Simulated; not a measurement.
**C₂H₆F₂Ge: geometry relaxation (part 2 of 2)**

The same run, continued: C₂H₆F₂Ge, SMILES [CH3][GeH]([F])[CH2]F; RKS PBE0-D4/def2-TZVP. The geometry: PBE-D4/def2-SVP start.

Geometry of the input (Å):
```
C  -1.0222  1.0442  -0.7363
Ge 0.2565  -0.4217  -0.6163
F  1.7592  0.1266  -1.3742
C  0.6907  -0.7763  1.2861
F  0.7044  0.4300  1.9781
H  -2.0422  0.6820  -0.4993
H  -0.7369  1.8172  0.0027
H  -1.0211  1.4834  -1.7518
H  -0.1387  -1.7196  -1.3776
H  1.6851  -1.2681  1.3718
H  -0.0695  -1.4547  1.7373
```

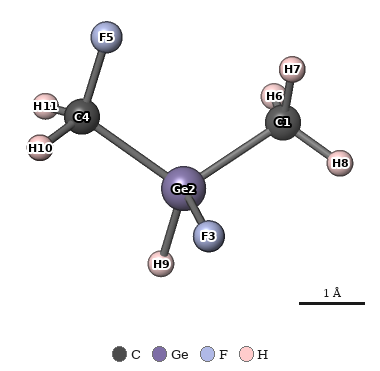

Figure 1. The geometry at step 7 of the log (ball-and-stick view, seen at a tilt; atoms are numbered from 1 in the order of the input).

**Output, continued**
```
Atom 6 at    -0.664105     1.910537    -0.167860 Å, force    -0.000651    -0.001217    -0.001057 eV/Å
Atom 7 at    -1.108603     1.357822    -1.799085 Å, force    -0.000145     0.000027     0.001259 eV/Å
Atom 8 at    -0.132143    -1.674525    -1.358239 Å, force     0.000624     0.000224     0.000541 eV/Å
Atom 9 at     1.696073    -1.221238     1.352226 Å, force    -0.000193     0.000088     0.000663 eV/Å
Atom 10 at    -0.018068    -1.537284     1.697630 Å, force     0.000480     0.000659    -0.000085 eV/Å
Dipole moment:    -0.452267    -0.286244     0.041396 e Å
```

**Trajectory as extended XYZ (Å, eV, eV/Å), 10 of the 11 frames kept, from step=1 to step=11**
```
11
Properties=species:S:1:pos:R:3:forces:R:3 step=1 energy=-64113.26295
C    -1.0222    1.0442   -0.7363   -0.1539   0.2157  -0.0364
Ge    0.2565   -0.4217   -0.6163    0.1857   0.1700  -0.1200
F     1.7592    0.1266   -1.3742   -0.4813  -0.1872   0.2510
C     0.6907   -0.7763    1.2861    0.1169  -0.4885  -0.0208
F     0.7044    0.4300    1.9781    0.0149  -0.3457  -0.0585
H    -2.0422    0.6820   -0.4993    0.4952   0.1721  -0.1194
H    -0.7369    1.8172    0.0027   -0.1507  -0.3511  -0.3887
H    -1.0211    1.4834   -1.7518   -0.0019  -0.2204   0.5002
H    -0.1387   -1.7196   -1.3776    0.0910   0.2170   0.1334
H     1.6851   -1.2681    1.3718   -0.5099   0.3621   0.0298
H    -0.0695   -1.4547    1.7373    0.3942   0.4559  -0.1707
11
Properties=species:S:1:pos:R:3:forces:R:3 step=2 energy=-64113.30452
C    -1.0252    1.0532   -0.7492   -0.0388   0.0578   0.0291
Ge    0.2426   -0.4060   -0.5987    0.2066   0.0915  -0.0611
F     1.7391    0.1284   -1.3516   -0.2075  -0.0569   0.1075
C     0.6987   -0.7924    1.2826   -0.0095  -0.1588   0.0386
F     0.7075    0.3880    2.0106    0.0065  -0.0382   0.0131
H    -2.0328    0.7014   -0.4994    0.1359   0.0592  -0.0342
H    -0.7425    1.8453   -0.0474   -0.0482  -0.1146  -0.1243
H    -1.0303    1.4546   -1.7676    0.0146  -0.0816   0.1456
H    -0.1374   -1.6948   -1.3532   -0.0164   0.0133   0.0099
H     1.6883   -1.2634    1.3641   -0.1535   0.1053  -0.0552
H    -0.0428   -1.4712    1.7306    0.1103   0.1229  -0.0690
11
Properties=species:S:1:pos:R:3:forces:R:3 step=3 energy=-64113.30974
C    -1.0215    1.0509   -0.7486    0.0018  -0.0006  -0.0105
Ge    0.2432   -0.4023   -0.5930    0.0103   0.0589   0.0087
F     1.7310    0.1412   -1.3380   -0.0260  -0.0211   0.0176
C     0.6935   -0.7937    1.2824    0.0121  -0.0114   0.0138
F     0.7025    0.3744    2.0296   -0.0061  -0.0060  -0.0195
H    -2.0245    0.7110   -0.4872   -0.0151  -0.0030   0.0047
H    -0.7337    1.8555   -0.0723    0.0089   0.0089  -0.0001
H    -1.0291    1.4248   -1.7719   -0.0117   0.0106  -0.0203
H    -0.1439   -1.6869   -1.3478    0.0040  -0.0163  -0.0070
H     1.6833   -1.2527    1.3423    0.0290  -0.0111   0.0162
H    -0.0358   -1.4791    1.7252   -0.0072  -0.0089  -0.0035
11
Properties=species:S:1:pos:R:3:forces:R:3 step=4 energy=-64113.31045
C    -1.0232    1.0551   -0.7527    0.0040  -0.0001   0.0031
Ge    0.2423   -0.3972   -0.5886   -0.0057  -0.0104  -0.0025
F     1.7307    0.1419   -1.3316    0.0108   0.0057  -0.0037
C     0.6963   -0.7995    1.2842   -0.0083   0.0162  -0.0017
F     0.6956    0.3655    2.0358    0.0003   0.0021   0.0103
H    -2.0243    0.7199   -0.4774   -0.0046  -0.0012   0.0057
H    -0.7279    1.8685   -0.0901    0.0024   0.0105   0.0003
H    -1.0409    1.4161   -1.7810   -0.0022  -0.0019  -0.0076
H    -0.1426   -1.6835   -1.3436   -0.0028  -0.0058  -0.0072
H     1.6895   -1.2523    1.3445    0.0106  -0.0042  -0.0006
H    -0.0303   -1.4914    1.7212   -0.0044  -0.0110   0.0038
11
Properties=species:S:1:pos:R:3:forces:R:3 step=5 energy=-64113.31082
C    -1.0224    1.0578   -0.7545   -0.0013   0.0076  -0.0002
Ge    0.2426   -0.3950   -0.5872   -0.0121  -0.0198   0.0023
F     1.7321    0.1447   -1.3269    0.0188   0.0089  -0.0097
C     0.6956   -0.8026    1.2854   -0.0096   0.0119   0.0003
F     0.6829    0.3577    2.0445   -0.0005  -0.0055   0.0033
H    -2.0203    0.7290   -0.4583    0.0098   0.0050   0.0022
H    -0.7155    1.8822   -0.1101   -0.0029  -0.0071  -0.0083
H    -1.0554    1.4018   -1.7889   -0.0014  -0.0074   0.0118
H    -0.1413   -1.6810   -1.3449   -0.0003   0.0056  -0.0004
H     1.6929   -1.2474    1.3455   -0.0035   0.0025  -0.0038
H    -0.0262   -1.5040    1.7162    0.0031  -0.0017   0.0024
11
Properties=species:S:1:pos:R:3:forces:R:3 step=7 energy=-64113.31131
C    -1.0182    1.0610   -0.7553   -0.0088   0.0143  -0.0075
Ge    0.2450   -0.3932   -0.5876   -0.0053  -0.0066   0.0013
F     1.7377    0.1489   -1.3204    0.0061   0.0021  -0.0038
C     0.6903   -0.8070    1.2856   -0.0033   0.0056   0.0083
F     0.6477    0.3451    2.0564   -0.0002  -0.0129  -0.0081
H    -2.0060    0.7480   -0.4107    0.0205   0.0084  -0.0039
H    -0.6832    1.9041   -0.1498   -0.0075  -0.0198  -0.0120
H    -1.0886    1.3716   -1.7987   -0.0011  -0.0068   0.0258
H    -0.1367   -1.6762   -1.3515    0.0017   0.0056   0.0013
H     1.6966   -1.2312    1.3484   -0.0088   0.0044  -0.0004
H    -0.0193   -1.5281    1.7044    0.0066   0.0058  -0.0011
11
Properties=species:S:1:pos:R:3:forces:R:3 step=8 energy=-64113.30970 accepted=F
C    -1.0163    1.0600   -0.7558    0.0502  -0.0474   0.0511
Ge    0.2496   -0.3930   -0.5869   -0.0623  -0.0079  -0.0794
F     1.7415    0.1502   -1.3240   -0.0150  -0.0104   0.0412
C     0.6828   -0.8059    1.2889    0.0417  -0.1060  -0.1625
F     0.6362    0.3461    2.0481    0.0017   0.1356   0.1386
H    -1.9975    0.7470   -0.3963   -0.0164   0.0064   0.0047
H    -0.6697    1.8989   -0.1536   -0.0180   0.0442   0.0038
H    -1.0992    1.3686   -1.7967    0.0027   0.0078  -0.0318
H    -0.1324   -1.6718   -1.3553    0.0050  -0.0211  -0.0053
H     1.6910   -1.2256    1.3433    0.0205  -0.0071   0.0487
H    -0.0209   -1.5313    1.7090   -0.0103   0.0059  -0.0092
11
Properties=species:S:1:pos:R:3:forces:R:3 step=9 energy=-64113.31139
C    -1.0172    1.0606   -0.7547    0.0015  -0.0023  -0.0007
Ge    0.2456   -0.3941   -0.5890    0.0013   0.0018   0.0005
F     1.7393    0.1485   -1.3204   -0.0006  -0.0002  -0.0004
C     0.6886   -0.8064    1.2850   -0.0003  -0.0033  -0.0028
F     0.6423    0.3456    2.0549   -0.0008   0.0013   0.0008
H    -2.0026    0.7494   -0.4035    0.0006   0.0006   0.0013
H    -0.6782    1.9036   -0.1525    0.0006   0.0001  -0.0002
H    -1.0935    1.3694   -1.7973   -0.0013   0.0001   0.0002
H    -0.1350   -1.6761   -1.3542    0.0001   0.0004  -0.0002
H     1.6955   -1.2283    1.3493   -0.0002   0.0014   0.0007
H    -0.0196   -1.5290    1.7031   -0.0007   0.0000   0.0010
11
Properties=species:S:1:pos:R:3:forces:R:3 step=10 energy=-64113.31143
C    -1.0157    1.0611   -0.7545   -0.0009  -0.0004   0.0002
Ge    0.2467   -0.3938   -0.5898    0.0028   0.0006  -0.0019
F     1.7411    0.1492   -1.3196   -0.0020  -0.0007   0.0012
C     0.6868   -0.8075    1.2846    0.0002  -0.0011  -0.0009
F     0.6315    0.3430    2.0563    0.0000   0.0012   0.0015
H    -1.9975    0.7543   -0.3895    0.0013   0.0007   0.0000
H    -0.6688    1.9082   -0.1626   -0.0002   0.0000  -0.0006
H    -1.1035    1.3619   -1.7986   -0.0001  -0.0003   0.0010
H    -0.1330   -1.6751   -1.3566   -0.0004  -0.0006  -0.0006
H     1.6960   -1.2236    1.3513   -0.0003   0.0006   0.0001
H    -0.0184   -1.5347    1.6995   -0.0003   0.0000  -0.0001
11
Properties=species:S:1:pos:R:3:forces:R:3 step=11 energy=-64113.31144
C    -1.0150    1.0612   -0.7543   -0.0007   0.0012  -0.0003
Ge    0.2474   -0.3938   -0.5903   -0.0004   0.0010   0.0000
F     1.7421    0.1497   -1.3188   -0.0007  -0.0005   0.0003
C     0.6859   -0.8079    1.2845    0.0004  -0.0008   0.0003
F     0.6264    0.3418    2.0573   -0.0001  -0.0011  -0.0012
H    -1.9948    0.7567   -0.3823    0.0013   0.0004  -0.0005
H    -0.6641    1.9105   -0.1679   -0.0007  -0.0012  -0.0011
H    -1.1086    1.3578   -1.7991   -0.0001   0.0000   0.0013
H    -0.1321   -1.6745   -1.3582    0.0006   0.0002   0.0005
H     1.6961   -1.2212    1.3522   -0.0002   0.0001   0.0007
H    -0.0181   -1.5373    1.6976    0.0005   0.0007  -0.0001
```

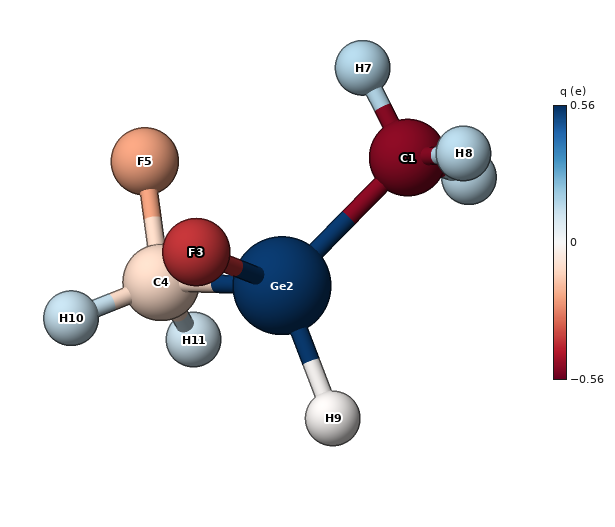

Figure 2. Mulliken charges, as the colour of each atom (ball-and-stick view, seen at a tilt; atoms are numbered from 1 in the order of the input). By element: C −0.51 to −0.11, Ge +0.54, F −0.40 to −0.23 and H −0.01 to +0.16 e.

**Summary**

| quantity | value |
| --- | --- |
| outcome | converged |
| total energy | −64113.3115 eV |
| mean-field energy | −64113.1474 eV |
| dispersion energy | −0.1640 eV |
| SCF solution under orbital rotations | stable |
| largest force (length of the vector) at the end | 0.002 eV/Å |
| dipole moment | 2.58 D |
| wall time | 51 s (CPU time 3.2 min) |
| peak memory | 0.6 GiB |

Hardware used: 4 threads of Arm Neoverse V1. The host was shared, and the program was a development build.
